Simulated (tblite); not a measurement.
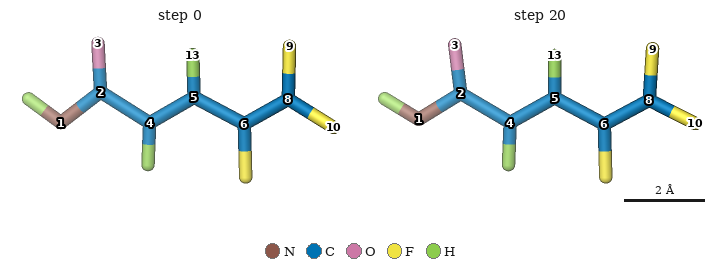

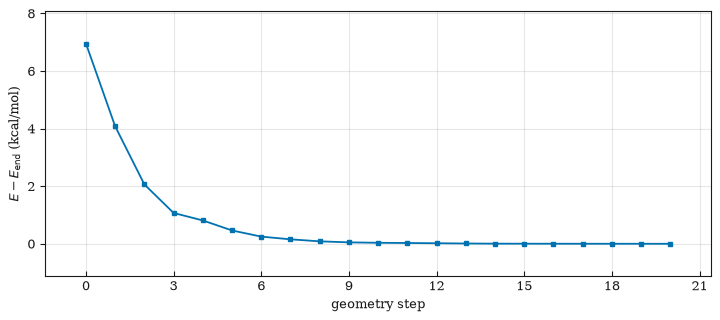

First and last geometry of a relaxation of C5H3F3NO (multiplicity 2), with the history of the run. Style: stick. Shown at a tilt.

All numbers below come from GFN2-xTB geometry optimisation, gas phase (tblite 0.8.0). 

Read the history and describe the run.

It converged. After 20 geometry steps the energy has fallen by 6.96 kcal/mol. The atom that moves furthest after the best rigid fit is an F atom (0.11 Å). By element the largest moves are F 0.11 Å, H 0.10 Å, N 0.10 Å, O 0.09 Å, C 0.04 Å. Some distances before and after: C–F 1.360 → 1.318 Å, C–N 1.323 → 1.301 Å, C–C 1.478 → 1.463 Å, C–C 1.327 → 1.341 Å. Among the angles between lasting bonds that change: C–N–H 106.9° → 118.0°, N–C–O 125.3° → 115.5°, N–C–C 111.3° → 118.8°. Cost: 0.14 s on 1 thread of Arm Neoverse V1, on a shared host.

```csv
step,"E − E(0), kcal/mol"
0,0.00
1,-2.88
2,-4.90
3,-5.89
4,-6.15
5,-6.49
6,-6.71
7,-6.80
8,-6.87
9,-6.91
10,-6.92
11,-6.93
12,-6.94
13,-6.95
14,-6.95
15,-6.95
16,-6.96
17,-6.96
18,-6.96
19,-6.96
20,-6.96
```
